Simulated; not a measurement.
Run report: LaZn₅In, molecular dynamics

System: LaZn₅In (P1, 14 atoms in the cell).
Method: DFT, PBE, plane waves, PAW.

The structure is a cell in which some sites were substituted by a generator.

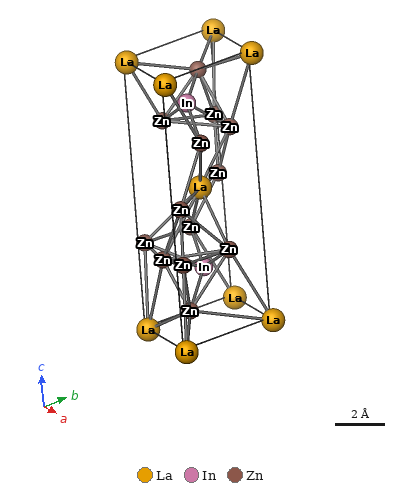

Fig. 1: The starting structure (ball-and-stick view of the cell of the calculation, seen slightly off an axis).

**The input**
```yaml
crystal:
  lattice:
    - [5.199174, -0.004831, -0.077394]
    - [-2.603771, 4.591162, 0.008381]
    - [-2.755756, 1.461991, 10.553423]
  atoms:
    - { symbol: La, position: [0.026568, 0.024304, 0.990093], spin: 2.0 }
    - { symbol: La, position: [0.540468, 0.523428, 0.506075] }
    - { symbol: In, position: [0.373208, 0.561759, 0.190025] }
    - { symbol: In, position: [0.588664, 0.429678, 0.837107] }
    - { symbol: Zn, position: [0.226679, 0.869484, 0.492938] }
    - { symbol: Zn, position: [0.848763, 0.157715, 0.491822] }
    - { symbol: Zn, position: [0.622567, 0.267367, 0.081563] }
    - { symbol: Zn, position: [0.329448, 0.692056, 0.909207] }
    - { symbol: Zn, position: [0.434489, 0.085389, 0.27808] }
    - { symbol: Zn, position: [0.959837, 0.0918, 0.300978] }
    - { symbol: Zn, position: [0.961765, 0.621615, 0.297464] }
    - { symbol: Zn, position: [0.007418, 0.379231, 0.727644] }
    - { symbol: Zn, position: [0.076907, 0.939061, 0.690009] }
    - { symbol: Zn, position: [0.581009, 0.894983, 0.692379] }
kpoints:
  mp_grid: { grid: [3, 3, 2] }
scf:
  occupations: { method: cold, width: 0.15 }
  max_iter: 80
hamiltonian:
  pseudopotentials: { kind: paw }
  xc: pbe
basis:
  ecutwfc: 420
md:
  timestep: 0.5
  n_steps: 8
  ensemble: nve
  temperature: 300.0
  initial_velocities: maxwell_boltzmann
  seed: 317486
```

Hardware: 2 threads of Intel Xeon (Sapphire Rapids), 64 GiB of memory available, shared host.

Launched with:
```bash
dft run input.yaml --threads 2 --pin off --max-ram 2560MiB --backend cpu --events-out ev --progress --plain --runs-dir out
```

**Log**
```
Error: inconsistent input (magnetization.spin_polarized): false but per-atom `spin:`, `per_species`, `initial_magnetization`, `magnetic_field`, or `spin_locking` is set
```

**Outcome**

| quantity | value |
| --- | --- |
| outcome | refused by the program |
| space group of the start (tolerance 0.01 Å) | P1 (1) |

A setting was made wrong on purpose: a moment without spin polarisation (`magnetization` and `crystal.atoms[0].spin`). The program refused the input: “inconsistent input (magnetization.spin_polarized): false but per-atom `spin:`, `per_species`, `initial_magnetization`, `magnetic_field`, or `spin_locking` is set”

Timing: the run behind this (14 atoms in its input) lasted 0.03 s of wall time on 2 threads of Intel Xeon Platinum 8488C (Sapphire Rapids). The machine was shared with other jobs. The program was a development build.
